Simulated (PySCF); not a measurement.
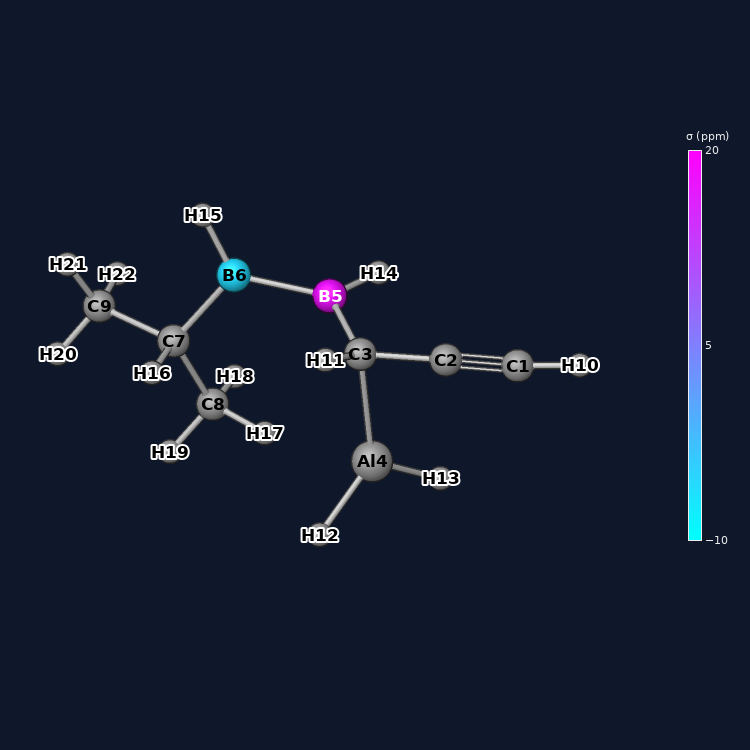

Atoms are coloured by their isotropic NMR shieldings (B only, the others grey). Computed geometry: GFN2-xTB optimisation. No frequency run is at hand to confirm it as a minimum. Level of theory: GIAO PBE0/pcSseg-1 NMR shielding, non-relativistic, gas phase (PySCF 2.14.0).

Give the isotropic NMR shieldings of the B atoms atom by atom.

```json
{"atom": "B5", "σ (ppm)": "17.9"}
{"atom": "B6", "σ (ppm)": "−5.7"}
```

The geometry is semi-empirical. Around Al, B such bond lengths and angles can be off by a tenth of an ångström or more and by several degrees, and values that hang on the shape move with them.

The PBE0/pcSseg-1 NMR shielding run behind this (22 atoms in its input) took 87 s of wall time on one thread of Arm Neoverse N1, with a peak memory of 1.1 GiB. The host was shared with other jobs.
